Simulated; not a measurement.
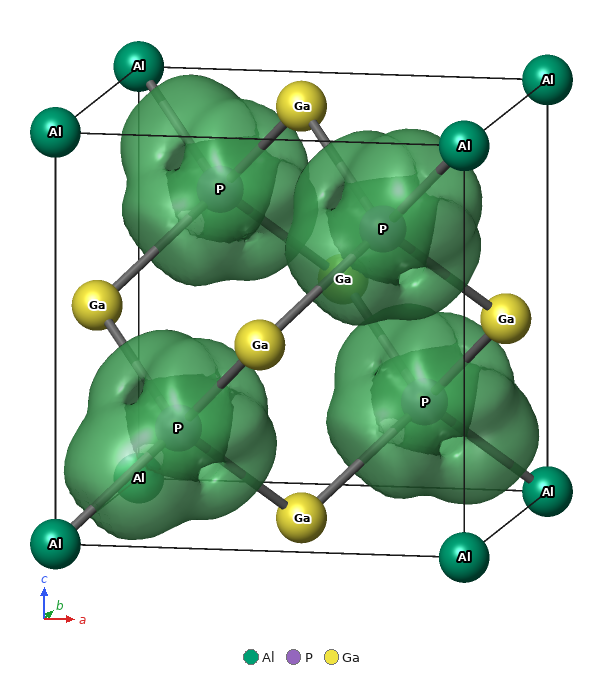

The picture shows: AlGa3P4. Isosurface of the electron localisation function at 0.7 (green), seen slightly off an axis. Core shells and regions of very low density are left out. Sticks mark near contacts.

Space group P-43m; started from the ordered alloy on zincblende lattice prototype, which need not be the ambient phase.

Computed with DFT, PBE0, plane waves, PAW.

In a PAW calculation such maps are meaningful between the atoms, not at the nuclei.

```xyz
8
Lattice="5.4589 0.0000 0.0000 0.0000 5.4589 0.0000 0.0000 0.0000 5.4589" Properties=species:S:1:pos:R:3 pbc="T T T"
Al    0.0000    0.0000    0.0000
P     1.3647    1.3647    1.3647
Ga    2.7294    2.7294    0.0000
P     4.0942    4.0942    1.3647
Ga    2.7294    0.0000    2.7294
P     4.0942    1.3647    4.0942
Ga    0.0000    2.7294    2.7294
P     1.3647    4.0942    4.0942
```

What do the ELF domains correspond to?

Answer. At this value the surface marks out four regions on P in which the atom's valence shell and bonds are merged, counted in one cell of 8 atoms. Any copies at cell faces, edges or corners count once.

Values along some short contacts:
Al–P (2.36 Å): the ELF peaks at about 0.95 between the atoms: a covalent bond. Ga–P (2.36 Å): the ELF peaks at about 0.90 in the valence shell of P, 0.9 Å from its nucleus, and is about 0.80 at the midpoint.

The PBE0 single point behind this (8 atoms in its input) took 42 s on 4 threads of AMD EPYC 9R45 (Zen 5), with a peak memory of 2.7 GiB. The command was `dft run input.yaml --threads 4 --pin off --max-ram 6451MiB --backend cpu --events-out ev --progress --plain --runs-dir out`. The host was shared with other jobs. The program was a development build.
